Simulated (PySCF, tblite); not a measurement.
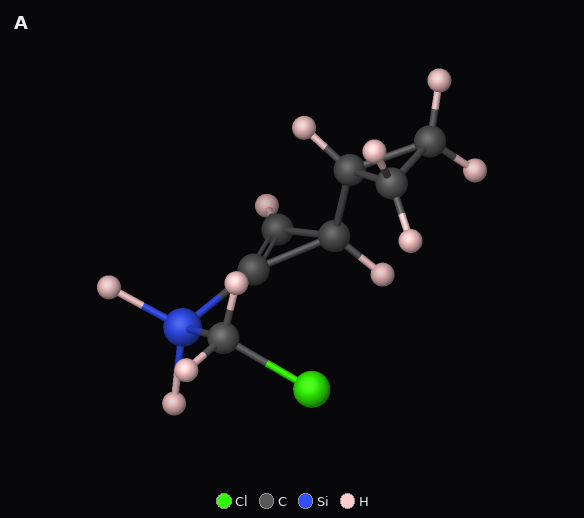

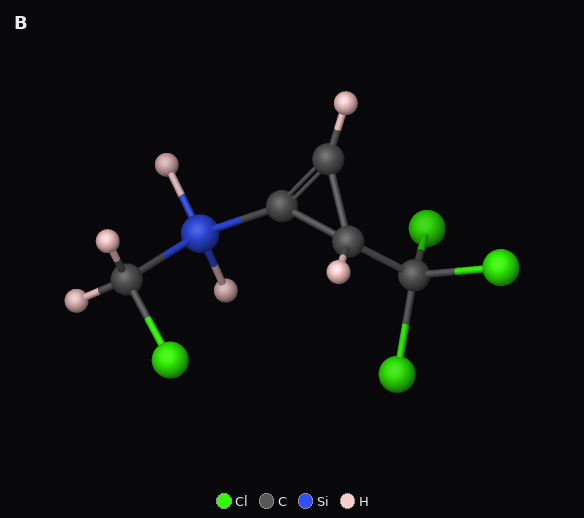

Two related species, optimised with GFN2-xTB; properties computed with PySCF 2.14.0. Both: charge 0, singlet.

### Identify both.

A is C7H11ClSi (ClC[SiH2]C1=C[C@H]1C1CC1), B is C5H6Cl4Si (ClC[SiH2]C1=C[C@@H]1C(Cl)(Cl)Cl).

Compare them. With PBE0/pcSseg-1: dipole moment (D), HOMO–LUMO gap (eV), HOMO energy (Kohn–Sham orbital) (eV), shielding of Si (ppm), Hirshfeld charge of Si (e), IAO charge of Si (e). With GFN2-xTB: mean Si–C length (Å), mean Si–H length (Å).

| quantity | A | B |
| --- | --- | --- |
| dipole moment (D) | 1.97 | 3.95 |
| HOMO–LUMO gap (eV) | 6.48 | 6.66 |
| HOMO energy (Kohn–Sham orbital) (eV) | −7.14 | −7.95 |
| shielding of Si (ppm) | 404.5 | 406.1 |
| Hirshfeld charge of Si (e) | 0.35 | 0.35 |
| IAO charge of Si (e) | 0.78 | 0.78 |
| mean Si–C length (Å) | 1.883 | 1.888 |
| mean Si–H length (Å) | 1.465 | 1.462 |

Each is one conformer, and GFN2-xTB frequency runs at these geometries show minima.

The geometry is semi-empirical. Around Si such bond lengths and angles can be off by a tenth of an ångström or more and by several degrees, and values that hang on the shape move with them.

Wall times with 16 to 20 atoms in the input: PBE0/pcSseg-1 NMR shielding in PySCF (2 runs), 78 to 95 s each. They ran on one thread of Arm Neoverse N1. The hosts were shared with other jobs, which can slow a run.
